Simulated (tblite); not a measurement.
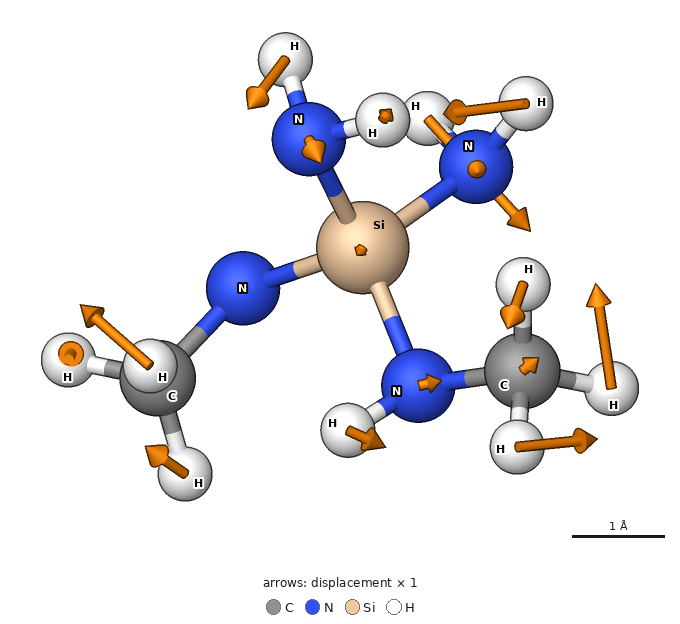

This is a relaxation of C2H11N4Si (charge −1). The starting structure is drawn; orange arrows show the displacements, at their true length. The two geometries are superimposed by the best rigid fit.

A ball-and-stick model, seen at a tilt.

All numbers below come from tblite 0.8.0, GFN2-xTB geometry optimisation, gas phase. 

Atoms of which element are displaced furthest, and by how much?

Answer. Hydrogen: up to 1.73 Å, against 0.45 Å for carbon.

What happened in the run?

Answer. The energy falls by 27.4 kcal/mol in 145 geometry steps. The largest move after the best rigid fit is that of an H atom, 1.73 Å. Largest moves by element: H 1.73 Å, C 0.45 Å, N 0.41 Å, Si 0.12 Å. Near-neighbour distances that change, for instance: N–Si 1.780 → 1.653 Å, H–N 1.057 → 1.011 Å, C–N 1.470 → 1.424 Å, C–H 1.134 → 1.089 Å. Bond angles that change, for instance: N–Si–N 113.6° → 99.7°, C–N–Si 112.0° → 125.3°, N–Si–N 107.3° → 118.6°. Among other motions, groups turn about N–Si by about 115°, C–N by about 40°, N–Si by about 35°. The run took 1.6 s on 1 thread of Intel(R) Xeon(R) Processor, with other jobs on the host.
